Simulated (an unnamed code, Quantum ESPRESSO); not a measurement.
# H-GeGe-H chair, 1 layer against a metal electrode: the electrode's level over the Fermi level at a withheld member of a series

Method. Quantum ESPRESSO 7.5, PBE, GBRV ultrasoft. The slab is relaxed neutral under PBE-D3(BJ), then held. ESM with bc3: vacuum below and a metal electrode about 6 Å above the top atoms. Fermi-Dirac smearing of 0.004 Ry and a dense mesh. Charges are set per cell from the starting area. The series steps the charge of the slab (positive: electrons removed).

| charge of the slab | electrode's level over the Fermi level (eV) |
| --- | --- |
| 1 ×10¹³ e/cm² | 5.951 |
| 2 ×10¹³ e/cm² | 7.074 |
| 3 ×10¹³ e/cm² | 8.186 |
| 4.5 ×10¹³ e/cm² | 9.850 |
| 6 ×10¹³ e/cm² | 11.513 |
| 7 ×10¹³ e/cm² | 12.619 |

**Question.** What is the electrode's level over the Fermi level at 8 ×10¹³ e/cm²?

**Worked estimate.** The rows at 6 ×10¹³ e/cm² and 7 ×10¹³ e/cm² give a slope of (12.619 − (11.513))/(7 − (6)) = 1.106, so a straight line gives 13.725 eV. A parabola through these and the row at 4.5 ×10¹³ e/cm² gives 13.723 eV.

**Check.** 13.727 eV. The line misses by −0.002 and the parabola by −0.004 eV. Both misses are under 5 % of the step from the nearer row.

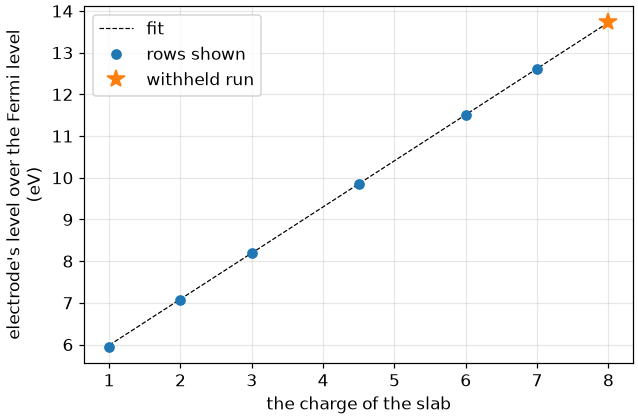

The rows shown, the fit and the withheld run.

**Limits.** Vacuum fills the gap; ions don't answer the charge; added electrons can spill towards the electrode at the most negative charges. Charges count on the starting cell, which the relaxation changed by some per cent. Members without a usable value, or on the other side of zero field or charge, are not listed.

Measured cost of this study's runs, whether or not they are used above (Quantum ESPRESSO's pw.x, SCF, PBE, GeH, 4 atoms, k-mesh 24×24×1, cutoff 40 Ry): 10 runs, 65 to 92 s each, on 4 MPI ranks of AMD EPYC 7R13 (Zen 3), shared host.
